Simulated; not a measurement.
**C2H6Li2: density, localisation and related maps**

The calculation's input:

```
crystal:
  periodic: [false, false, false]
  atoms:
    - {symbol: Li, position_ang: [0.901414, 0.248555, 0.532402]}
    - {symbol: C, position_ang: [0.319915, 1.324967, -1.163464]}
    - {symbol: Li, position_ang: [-0.878794, -0.276102, -0.558238]}
    - {symbol: C, position_ang: [-0.316206, -1.328256, 1.159891]}
    - {symbol: H, position_ang: [-0.595738, 1.829370, -1.519214]}
    - {symbol: H, position_ang: [0.870429, 1.081721, -2.084847]}
    - {symbol: H, position_ang: [0.887270, 2.168092, -0.730424]}
    - {symbol: H, position_ang: [-0.843409, -1.030107, 2.079425]}
    - {symbol: H, position_ang: [-0.926770, -2.159068, 0.763985]}
    - {symbol: H, position_ang: [0.581890, -1.859162, 1.520464]}
basis:
  gaussian: {orbitals: def2-TZVP, initial_orbitals: start.molden}
hamiltonian: {xc: pbe0, dispersion: d4}
output: {orbitals: {seedname: orbitals}}
```

Run with:

```sh
dft run in.yaml --threads 4 --pin off --events-out ev --progress --plain --max-ram 3916MiB
```

Geometry: PBE0-D4/def2-TZVP.

Computed with RKS PBE0-D4/def2-TZVP.

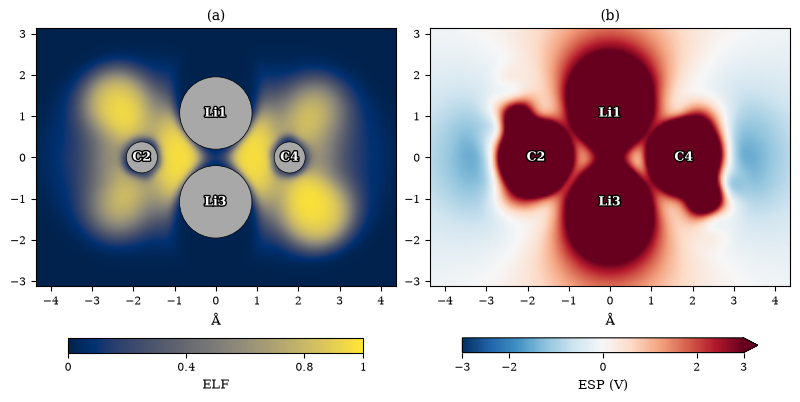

Figure 1. (a) ELF; (b) electrostatic potential on the plane of atoms Li3, Li1 and C4. Grey discs cover the atomic cores in the ELF map.

Q: What do the fields say about this system?

A:
- The plane passes through Li and C nuclei.
- C–Li (2.09 Å): the ELF peaks at about 0.95 in the valence shell of C, 0.9 Å from its nucleus, and is about 0.90 at the midpoint.
- Li–Li (2.15 Å): the ELF is about 0.10 at the midpoint.
- In this plane, outside the dense part of the molecule, the potential is most negative (−1.5 V) near C2 and C4.

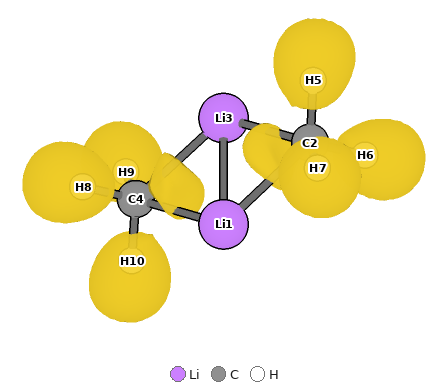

Figure 2. Isosurface of the ELF at 0.9 (yellow), seen at a tilt. Only the valence region is drawn (cores and ρ < 0.01 e/Å³ removed).

Q: Where are the electrons localised?

A: The surface consists of six regions around hydrogen nuclei and two regions wrapped around C (the valence shell of each).

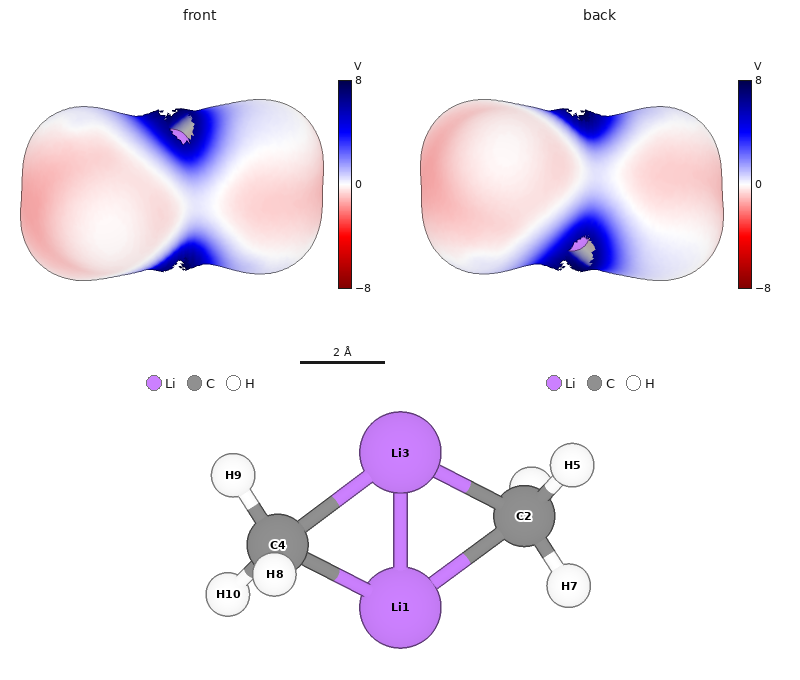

Figure 3. The electrostatic potential painted on the density surface at 0.002 e/bohr³, seen from the front and from behind; red is negative and blue positive. The bare structure is drawn below in the same view.

Q: Where is the surface potential most negative and most positive?

A: The most negative region (about −1.3 V) lies over C2 and C4, the most positive (about +6.8 V) over Li1 and Li3.

The PBE0-D4/def2-TZVP single point behind this (10 atoms in its input) needed 1.2 s on 4 threads of Arm Neoverse V1. The host was shared, so the time is rough. The program was a development build.
